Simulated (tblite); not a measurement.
Geometry relaxation, with input and output: C5H8AlBCl2 (part 1 of 2)

C5H8AlBCl2, computed with GFN2-xTB geometry optimisation, gas phase (tblite 0.8.0).

It belongs to a series of runs on one base structure; here: C-C bond made double.

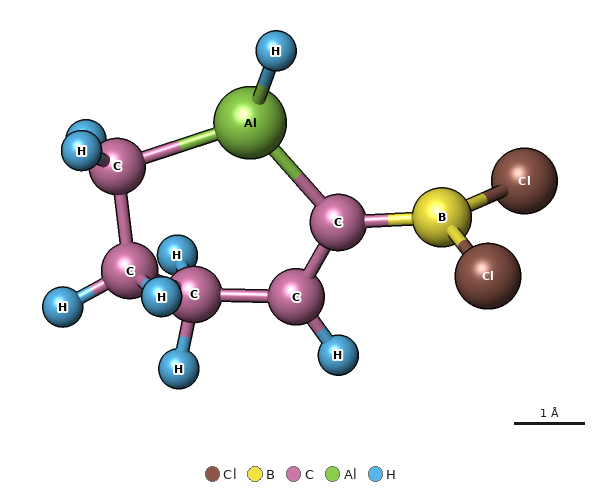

The structure as given in the input (ball-and-stick view, seen at a tilt). Sticks mark near contacts.

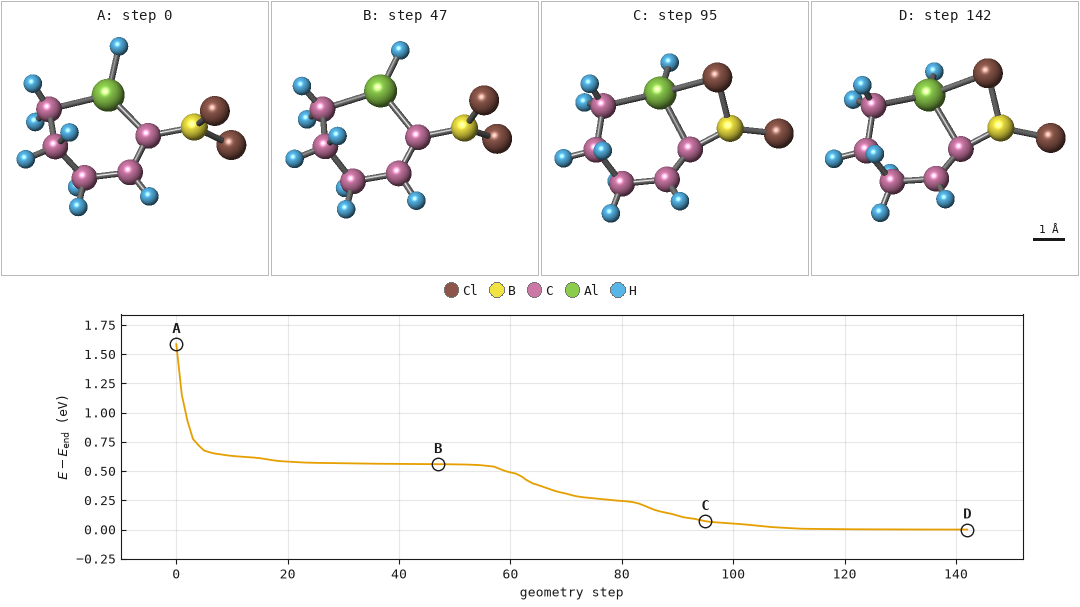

Frames of the relaxation (ball-and-stick view, seen at a tilt) above the curves, on which the letters mark them (steps are counted from 0).

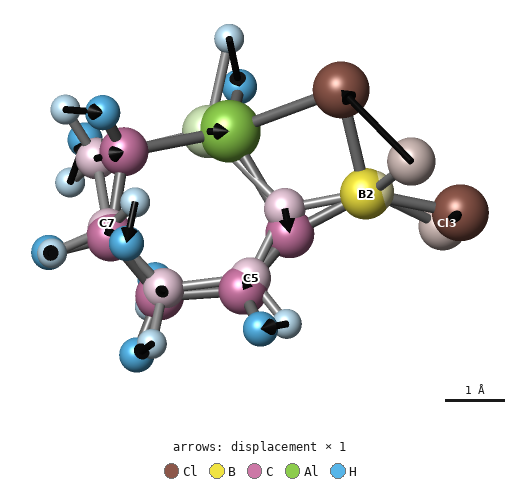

Start (faint) and end (solid) with the displacements as black arrows, at true length (ball-and-stick view, seen at a tilt). The two geometries are laid on each other by the best rigid fit. Over 142 geometry steps the energy falls by 1.586 eV. Largest force component: 3.4 eV/Å at the start, 0.009 eV/Å at the end. Cl1 moves most after the best rigid fit: 2.13 Å. Largest moves by element: Cl 2.13 Å, H 1.42 Å, C 0.76 Å, Al 0.43 Å, B 0.12 Å. Among the contacts that change: Cl1–Al9 4.299 → 2.264 Å, B2–Cl3 1.857 → 1.705 Å, C4–Al9 1.987 → 2.077 Å, Al9–H17 1.623 → 1.544 Å. New bonds form: Cl1–Al9 (4.30 → 2.26 Å). Among the angles that change: B2–C4–Al9 123.3° → 94.2°, B2–C4–C5 123.8° → 144.7°, Cl3–B2–C4 120.8° → 135.4°. (Atoms are counted from 1 in the order of the input.)

The input and output of the run follow.

**Input file**
```
{"job": {"kind": "relax", "xc": "GFN2-xTB", "basis": "xTB"}, "charge": 0, "multiplicity": 1}
Cl     3.490100     1.315100     1.391800
B      2.842300     0.485000    -0.126700
Cl     4.064000    -0.262800    -1.308200
C      1.362700     0.114900    -0.195400
C      0.826900    -1.007900     0.390400
C     -0.642600    -1.283300     0.253500
C     -1.629500    -0.233500     0.575500
C     -1.890200     0.778500    -0.550900
Al     0.001400     1.229300    -1.119000
H      1.487200    -1.676500     0.928000
H     -0.798700    -2.114900     1.005400
H     -0.869600    -1.771000    -0.729700
H     -1.188500     0.396100     1.409100
H     -2.569300    -0.622100     1.005900
H     -2.453000     1.658700    -0.223300
H     -2.322200     0.195700    -1.366100
H      0.282100     2.810900    -1.350600
```

The first line tells a small driver script what to run in tblite; the rest is the geometry in Å.

Command:
```bash
OMP_NUM_THREADS=1 python <driver script> task.json out
```

**Output**
```
step      E/eV     max force
  0    -711.77617    3.508
  1    -712.21174    1.605
  2    -712.43064    1.129
  3    -712.58770    0.907
  4    -712.64158    0.701
  5    -712.68615    0.398
  6    -712.70134    0.332
  7    -712.71291    0.248
  8    -712.71895    0.208
  9    -712.72649    0.200
 10    -712.73199    0.173
 11    -712.73621    0.131
 12    -712.73942    0.129
 13    -712.74274    0.124
 14    -712.74654    0.147
 15    -712.75165    0.191
 16    -712.75855    0.229
 17    -712.76669    0.254
 18    -712.77380    0.213
 19    -712.77814    0.150
 20    -712.78085    0.140
 21    -712.78367    0.156
 22    -712.78653    0.138
 23    -712.78883    0.131
 24    -712.79035    0.099
 25    -712.79136    0.069
 26    -712.79214    0.079
 27    -712.79285    0.078
 28    -712.79356    0.067
 29    -712.79436    0.097
 30    -712.79525    0.095
 31    -712.79609    0.056
 32    -712.79677    0.058
 33    -712.79739    0.054
 34    -712.79801    0.071
 35    -712.79860    0.053
 36    -712.79905    0.049
 37    -712.79934    0.040
 38    -712.79955    0.035
 39    -712.79977    0.039
 40    -712.80004    0.043
 41    -712.80037    0.047
 42    -712.80074    0.046
 43    -712.80108    0.039
 44    -712.80138    0.038
 45    -712.80169    0.049
 46    -712.80209    0.064
 47    -712.80258    0.061
 48    -712.80309    0.054
 49    -712.80360    0.060
 50    -712.80417    0.066
 51    -712.80494    0.080
 52    -712.80596    0.110
 53    -712.80731    0.120
 54    -712.80945    0.105
 55    -712.81304    0.218
 56    -712.81763    0.328
 57    -712.82315    0.298
 58    -712.84177    0.423
 59    -712.86061    0.315
 60    -712.87335    0.314
 61    -712.88380    0.418
 62    -712.90836    0.374
 63    -712.94179    0.340
 64    -712.96691    0.331
 65    -712.98222    0.266
 66    -712.99872    0.288
 67    -713.01440    0.298
 68    -713.03205    0.255
 69    -713.04416    0.303
 70    -713.05470    0.317
 71    -713.06788    0.228
 72    -713.07860    0.190
 73    -713.08553    0.177
 74    -713.09025    0.151
 75    -713.09448    0.172
 76    -713.09877    0.178
 77    -713.10361    0.179
 78    -713.10856    0.174
 79    -713.11374    0.139
 80    -713.11752    0.148
 81    -713.12119    0.146
 82    -713.12758    0.221
 83    -713.13901    0.332
 84    -713.15667    0.349
 85    -713.17705    0.374
 86    -713.19548    0.315
 87    -713.20864    0.299
 88    -713.21891    0.242
 89    -713.22883    0.360
 90    -713.24291    0.311
 91    -713.25625    0.211
 92    -713.26369    0.224
 93    -713.27014    0.295
 94    -713.28015    0.218
 95    -713.29035    0.236
 96    -713.29707    0.177
 97    -713.30038    0.119
 98    -713.30373    0.128
 99    -713.30684    0.186
100    -713.31014    0.163
101    -713.31446    0.139
102    -713.31809    0.159
103    -713.32275    0.186
104    -713.32743    0.169
105    -713.33259    0.159
106    -713.33745    0.143
107    -713.34116    0.152
108    -713.34372    0.153
109    -713.34611    0.131
110    -713.34941    0.092
111    -713.35236    0.128
112    -713.35457    0.104
113    -713.35569    0.106
114    -713.35635    0.054
115    -713.35690    0.050
116    -713.35743    0.047
117    -713.35793    0.052
118    -713.35849    0.055
119    -713.35905    0.055
120    -713.35946    0.047
121    -713.35972    0.045
122    -713.35991    0.035
123    -713.36013    0.037
124    -713.36036    0.034
125    -713.36056    0.036
126    -713.36074    0.034
127    -713.36093    0.033
128    -713.36113    0.029
129    -713.36131    0.026
130    -713.36143    0.020
131    -713.36151    0.020
132    -713.36158    0.019
133    -713.36166    0.019
134    -713.36175    0.023
135    -713.36184    0.019
136    -713.36190    0.016
137    -713.36194    0.012
138    -713.36198    0.018
139    -713.36201    0.021
140    -713.36205    0.016
141    -713.36208    0.010
142    -713.36210    0.010
```

**Trajectory as extended XYZ (Å, eV, eV/Å), 28 of the 143 frames kept, from step=0 to step=142**
```
17
Properties=species:S:1:pos:R:3:forces:R:3 step=0 energy=-711.77617
Cl    3.4901    1.3151    1.3918   -0.4510  -0.6000  -1.5410
B     2.8423    0.4850   -0.1267    1.6240  -0.4610   0.7300
Cl    4.0640   -0.2628   -1.3082   -1.0840   0.9270   1.0540
C     1.3627    0.1149   -0.1954    0.1160  -1.1850   0.1280
C     0.8269   -1.0079    0.3904    0.3950   2.1590  -1.3060
C    -0.6426   -1.2833    0.2535    0.3820  -3.4340   0.6070
C    -1.6295   -0.2335    0.5755   -0.3130   2.6660   1.7560
C    -1.8902    0.7785   -0.5509    1.3100  -0.6430  -0.6680
Al    0.0014    1.2293   -1.1190   -0.6260   1.4810   0.9020
H     1.4872   -1.6765    0.9280   -0.3790  -0.1190   0.0860
H    -0.7987   -2.1149    1.0054   -0.1390   0.4550  -0.6210
H    -0.8696   -1.7710   -0.7297    0.2310   0.4910   0.4180
H    -1.1885    0.3961    1.4091   -0.3290  -0.6550  -0.4240
H    -2.5693   -0.6221    1.0059    0.2550  -0.1960  -0.4380
H    -2.4530    1.6587   -0.2233   -0.2270  -0.4560  -0.2930
H    -2.3222    0.1957   -1.3661   -0.9320   0.3310  -0.0990
H     0.2821    2.8109   -1.3506    0.1650  -0.7620  -0.2910
17
Properties=species:S:1:pos:R:3:forces:R:3 step=5 energy=-712.68615
Cl    3.4742    1.2880    1.2836    0.1040   0.1480   0.0880
B     2.8986    0.4097   -0.0741   -0.1140  -0.0820  -0.0380
Cl    4.0050   -0.1843   -1.2375    0.2770   0.0010  -0.1690
C     1.3913    0.1141   -0.2397   -0.2660  -0.1280   0.1240
C     0.8256   -0.9612    0.3441   -0.1730   0.0160   0.0070
C    -0.6365   -1.3392    0.2916    0.0780  -0.3900   0.0040
C    -1.6032   -0.1990    0.6111   -0.1610   0.2890   0.2010
C    -1.8361    0.7433   -0.5888    0.1240  -0.1330   0.0080
Al   -0.0005    1.3372   -1.0002    0.0120   0.0830   0.2840
H     1.4343   -1.6577    0.9168   -0.0010   0.0020  -0.0460
H    -0.8146   -2.1529    1.0108    0.1170   0.1480  -0.1640
H    -0.8601   -1.7397   -0.7076   -0.0160   0.0920   0.1380
H    -1.1828    0.3896    1.4425   -0.0710  -0.1330  -0.1190
H    -2.5517   -0.6220    0.9658    0.0620   0.0030  -0.0880
H    -2.4551    1.5916   -0.2707   -0.0710  -0.0100   0.0100
H    -2.4081    0.2230   -1.3611   -0.1330  -0.0970  -0.0130
H     0.3126    2.7716   -1.3964    0.2310   0.1910  -0.2290
17
Properties=species:S:1:pos:R:3:forces:R:3 step=11 energy=-712.73621
Cl    3.4848    1.3073    1.2655    0.0130   0.0430  -0.0440
B     2.8968    0.3945   -0.0804   -0.0790   0.0070   0.0060
Cl    4.0413   -0.1636   -1.2493   -0.0800   0.0480   0.0320
C     1.3735    0.1095   -0.2109    0.0260   0.1100  -0.0030
C     0.8055   -0.9723    0.3539    0.0850   0.0530  -0.0540
C    -0.6498   -1.3515    0.2991    0.0800   0.0150   0.0050
C    -1.6140   -0.1995    0.6171    0.0050  -0.0530   0.0090
C    -1.8354    0.7331   -0.5927   -0.0130   0.0110   0.0760
Al    0.0008    1.3954   -0.9435    0.0970  -0.0880  -0.0110
H     1.4304   -1.6717    0.9049   -0.0600  -0.0850  -0.0570
H    -0.8031   -2.1656    1.0087   -0.0960  -0.0260   0.0090
H    -0.8762   -1.7308   -0.7014   -0.0170  -0.0290   0.0270
H    -1.1901    0.3782    1.4457   -0.0460  -0.0070   0.0330
H    -2.5623   -0.6272    0.9542   -0.0320   0.0200   0.0050
H    -2.4672    1.5757   -0.2737   -0.0760  -0.0110   0.0130
H    -2.4240    0.2011   -1.3506    0.0980   0.0290  -0.0100
H     0.3820    2.7992   -1.4564    0.0950  -0.0380  -0.0350
17
Properties=species:S:1:pos:R:3:forces:R:3 step=16 energy=-712.75855
Cl    3.4972    1.3471    1.2396    0.0060   0.0940   0.0480
B     2.8867    0.4134   -0.0786    0.0510   0.0620   0.0660
Cl    4.0252   -0.1339   -1.2515   -0.0540  -0.0200  -0.0700
C     1.3686    0.1308   -0.1803    0.0040  -0.1790   0.0260
C     0.8091   -0.9748    0.3453   -0.1590  -0.1240   0.0400
C    -0.6488   -1.3551    0.3058   -0.2050   0.1010   0.0000
C    -1.6232   -0.2101    0.6297    0.0100   0.0590  -0.0360
C    -1.8304    0.7441   -0.5649    0.0220   0.0680  -0.0670
Al    0.0195    1.4093   -0.9309   -0.1230   0.1120  -0.0100
H     1.4145   -1.7184    0.8610    0.0890   0.0610  -0.0850
H    -0.8277   -2.1727    1.0067    0.0990   0.0090   0.0660
H    -0.8903   -1.7407   -0.6877    0.0270   0.0090  -0.0700
H    -1.2184    0.3627    1.4663    0.0460  -0.0050   0.1390
H    -2.5825   -0.6301    0.9510    0.0540  -0.0480  -0.0420
H    -2.5100    1.5586   -0.2620    0.0570  -0.0790   0.0020
H    -2.3720    0.1997   -1.3510    0.0830   0.0600  -0.0270
H     0.4756    2.7822   -1.5082   -0.0050  -0.1810   0.0210
17
Properties=species:S:1:pos:R:3:forces:R:3 step=21 energy=-712.78367
Cl    3.5085    1.4200    1.2180   -0.0690   0.0240  -0.0260
B     2.8737    0.4398   -0.0595   -0.0230  -0.0330  -0.0040
Cl    3.9827   -0.1007   -1.2692   -0.0460   0.0040  -0.0220
C     1.3588    0.1263   -0.1407   -0.0570   0.0390   0.0610
C     0.7899   -0.9946    0.3376    0.0550   0.0120  -0.0190
C    -0.6737   -1.3535    0.3115    0.1140  -0.1060  -0.0050
C    -1.6307   -0.2046    0.6440    0.0070  -0.0130   0.0290
C    -1.8167    0.7691   -0.5414    0.0340  -0.0250   0.0370
Al    0.0283    1.4321   -0.9053    0.0510  -0.0860   0.1110
H     1.4126   -1.7630    0.7887    0.0070  -0.0250   0.0190
H    -0.8372   -2.1720    1.0208    0.0220   0.0780  -0.0340
H    -0.9064   -1.7456   -0.6854   -0.0590   0.0410   0.0510
H    -1.2428    0.3376    1.5169   -0.0020  -0.0550  -0.1010
H    -2.5934   -0.6392    0.9325   -0.0140   0.0340  -0.0290
H    -2.5508    1.5295   -0.2493   -0.0010   0.1030  -0.0130
H    -2.2891    0.2167   -1.3651    0.0110   0.0160  -0.0290
H     0.5794    2.7142   -1.5642   -0.0310  -0.0070  -0.0260
17
Properties=species:S:1:pos:R:3:forces:R:3 step=26 energy=-712.79214
Cl    3.4920    1.4564    1.2025   -0.0050   0.0370  -0.0050
B     2.8643    0.4453   -0.0510   -0.0110   0.0190  -0.0060
Cl    3.9498   -0.0882   -1.2829   -0.0090  -0.0010  -0.0080
C     1.3531    0.1288   -0.1076    0.0350  -0.0050   0.0190
C     0.7924   -1.0085    0.3339    0.0010  -0.0110   0.0210
C    -0.6709   -1.3583    0.3119   -0.0380   0.0360   0.0060
C    -1.6309   -0.2094    0.6447   -0.0060   0.0010  -0.0260
C    -1.8081    0.7791   -0.5292    0.0060   0.0170  -0.0250
Al    0.0389    1.4317   -0.8720    0.0190   0.0400  -0.0160
H     1.4185   -1.7857    0.7652   -0.0140  -0.0380  -0.0020
H    -0.8325   -2.1648    1.0279   -0.0230  -0.0730   0.0190
H    -0.9260   -1.7421   -0.6795    0.0170  -0.0610  -0.0210
H    -1.2459    0.3190    1.5212    0.0170   0.0350   0.0280
H    -2.5998   -0.6385    0.9175   -0.0010  -0.0210   0.0020
H    -2.5538    1.5374   -0.2504    0.0570  -0.0060  -0.0030
H    -2.2523    0.2335   -1.3742   -0.0180   0.0270   0.0120
H     0.6043    2.6766   -1.5879   -0.0270   0.0040   0.0030
17
Properties=species:S:1:pos:R:3:forces:R:3 step=32 energy=-712.79677
Cl    3.4793    1.5024    1.1852    0.0170   0.0210  -0.0480
B     2.8578    0.4571   -0.0458    0.0010  -0.0130   0.0360
Cl    3.9249   -0.0786   -1.2944    0.0010   0.0270   0.0240
C     1.3526    0.1230   -0.0755   -0.0050  -0.0370   0.0040
C     0.7895   -1.0228    0.3412   -0.0180  -0.0370  -0.0200
C    -0.6759   -1.3692    0.3158   -0.0080   0.0050   0.0050
C    -1.6296   -0.2114    0.6421    0.0040  -0.0200  -0.0230
C    -1.7918    0.7856   -0.5291   -0.0070  -0.0190   0.0080
Al    0.0568    1.4372   -0.8530   -0.0370  -0.0230  -0.0270
H     1.4105   -1.8177    0.7488    0.0090   0.0090   0.0010
H    -0.8428   -2.1800    1.0307   -0.0100   0.0410   0.0060
H    -0.9257   -1.7663   -0.6743    0.0170   0.0290   0.0200
H    -1.2458    0.3184    1.5222   -0.0140  -0.0440  -0.0350
H    -2.6011   -0.6408    0.9074    0.0030   0.0340   0.0040
H    -2.5271    1.5524   -0.2487    0.0300   0.0020   0.0290
H    -2.2439    0.2567   -1.3793    0.0000  -0.0030   0.0040
H     0.6054    2.6661   -1.6031    0.0190   0.0280   0.0140
17
Properties=species:S:1:pos:R:3:forces:R:3 step=37 energy=-712.79934
Cl    3.4779    1.5359    1.1630   -0.0080   0.0230  -0.0050
B     2.8523    0.4578   -0.0351    0.0010   0.0070  -0.0180
Cl    3.9137   -0.0666   -1.2932    0.0170  -0.0070  -0.0040
C     1.3503    0.1126   -0.0604   -0.0090   0.0120  -0.0070
C     0.7865   -1.0372    0.3431    0.0050   0.0130   0.0080
C    -0.6797   -1.3768    0.3172    0.0070  -0.0150  -0.0100
C    -1.6292   -0.2160    0.6352   -0.0040   0.0090   0.0160
C    -1.7844    0.7847   -0.5310    0.0150   0.0040  -0.0070
Al    0.0630    1.4329   -0.8538    0.0310  -0.0110   0.0000
H     1.4080   -1.8350    0.7431   -0.0020  -0.0020   0.0140
H    -0.8536   -2.1803    1.0378   -0.0010   0.0080  -0.0060
H    -0.9215   -1.7757   -0.6726   -0.0270  -0.0080  -0.0070
H    -1.2459    0.3097    1.5159    0.0190   0.0010   0.0110
H    -2.6040   -0.6345    0.9029   -0.0180  -0.0110  -0.0180
H    -2.5016    1.5631   -0.2377   -0.0130  -0.0060   0.0000
H    -2.2457    0.2676   -1.3823   -0.0320   0.0000   0.0020
H     0.6067    2.6698   -1.6020    0.0180  -0.0160   0.0320
17
Properties=species:S:1:pos:R:3:forces:R:3 step=42 energy=-712.80074
Cl    3.4724    1.5630    1.1451   -0.0270   0.0090  -0.0150
B     2.8515    0.4619   -0.0366    0.0020   0.0040  -0.0010
Cl    3.9169   -0.0632   -1.2922   -0.0030  -0.0110   0.0030
C     1.3510    0.1075   -0.0554    0.0370  -0.0240  -0.0120
C     0.7852   -1.0425    0.3455    0.0030  -0.0100  -0.0160
C    -0.6819   -1.3814    0.3149   -0.0110   0.0260   0.0060
C    -1.6293   -0.2178    0.6331    0.0080  -0.0060  -0.0300
C    -1.7795    0.7838   -0.5340   -0.0370   0.0040   0.0060
Al    0.0716    1.4260   -0.8542   -0.0420   0.0080   0.0100
H     1.4052   -1.8411    0.7478   -0.0130   0.0120   0.0100
H    -0.8592   -2.1791    1.0394    0.0050  -0.0360   0.0070
H    -0.9301   -1.7825   -0.6728    0.0120  -0.0010   0.0010
H    -1.2402    0.3033    1.5146   -0.0290   0.0030  -0.0030
H    -2.6089   -0.6330    0.8929    0.0350   0.0050   0.0130
H    -2.4903    1.5656   -0.2323    0.0120   0.0160  -0.0030
H    -2.2606    0.2731   -1.3793    0.0220   0.0010   0.0110
H     0.6192    2.6684   -1.5863    0.0260  -0.0030   0.0130
17
Properties=species:S:1:pos:R:3:forces:R:3 step=47 energy=-712.80258
Cl    3.4506    1.6129    1.1115   -0.0300   0.0040  -0.0200
B     2.8500    0.4689   -0.0398   -0.0110  -0.0190  -0.0150
Cl    3.9169   -0.0616   -1.2923    0.0130  -0.0100   0.0090
C     1.3565    0.0947   -0.0519   -0.0570   0.0020  -0.0210
C     0.7846   -1.0536    0.3433   -0.0120  -0.0040   0.0250
C    -0.6852   -1.3870    0.3134    0.0160  -0.0290  -0.0070
C    -1.6285   -0.2199    0.6270   -0.0110   0.0000   0.0480
C    -1.7794    0.7880   -0.5341    0.0350  -0.0060   0.0110
Al    0.0756    1.4208   -0.8451    0.0400  -0.0060   0.0070
H     1.3972   -1.8523    0.7544    0.0180  -0.0110   0.0030
H    -0.8641   -2.1862    1.0400    0.0100   0.0460  -0.0330
H    -0.9377   -1.7924   -0.6717    0.0300   0.0120  -0.0050
H    -1.2458    0.2959    1.5140    0.0050   0.0220  -0.0010
H    -2.6075   -0.6336    0.8843   -0.0300  -0.0230   0.0160
H    -2.4769    1.5783   -0.2246   -0.0180  -0.0020   0.0000
H    -2.2674    0.2819   -1.3763    0.0020   0.0120  -0.0250
H     0.6540    2.6574   -1.5622    0.0010   0.0130   0.0070
17
Properties=species:S:1:pos:R:3:forces:R:3 step=53 energy=-712.80731
Cl    3.3576    1.7302    1.0035   -0.0530  -0.0040  -0.0320
B     2.8335    0.4689   -0.0650    0.0040   0.0120   0.0020
Cl    3.9347   -0.0758   -1.2769    0.0350  -0.0410  -0.0030
C     1.3552    0.0531   -0.0633    0.0430   0.0260   0.0100
C     0.7817   -1.0826    0.3557    0.0190   0.0090  -0.0180
C    -0.6891   -1.3991    0.3080   -0.0090   0.0100   0.0360
C    -1.6338   -0.2291    0.6258    0.0220   0.0150  -0.0570
C    -1.7703    0.7916   -0.5280   -0.0020   0.0370  -0.0310
Al    0.0973    1.4097   -0.8242   -0.0020   0.0520  -0.0130
H     1.3895   -1.8764    0.7844   -0.0150   0.0040   0.0070
H    -0.8739   -2.1938    1.0308   -0.0660  -0.0890   0.0460
H    -0.9288   -1.8021   -0.6810   -0.0180   0.0430   0.0050
H    -1.2541    0.2940    1.5104    0.0100  -0.0670   0.0230
H    -2.6141   -0.6479    0.8793    0.0340   0.0410  -0.0190
H    -2.4433    1.6014   -0.2091   -0.0060  -0.0350   0.0310
H    -2.2813    0.3168   -1.3761    0.0550  -0.0190   0.0110
H     0.7321    2.6533   -1.4842   -0.0500   0.0060   0.0030
```

Cost: the GFN2-xTB geometry optimisation behind this (17 atoms in its input) took 2.8 s of wall time on one thread of Arm Neoverse N1, with a peak memory of 0.18 GiB. The host was shared with other jobs, which can slow a run.
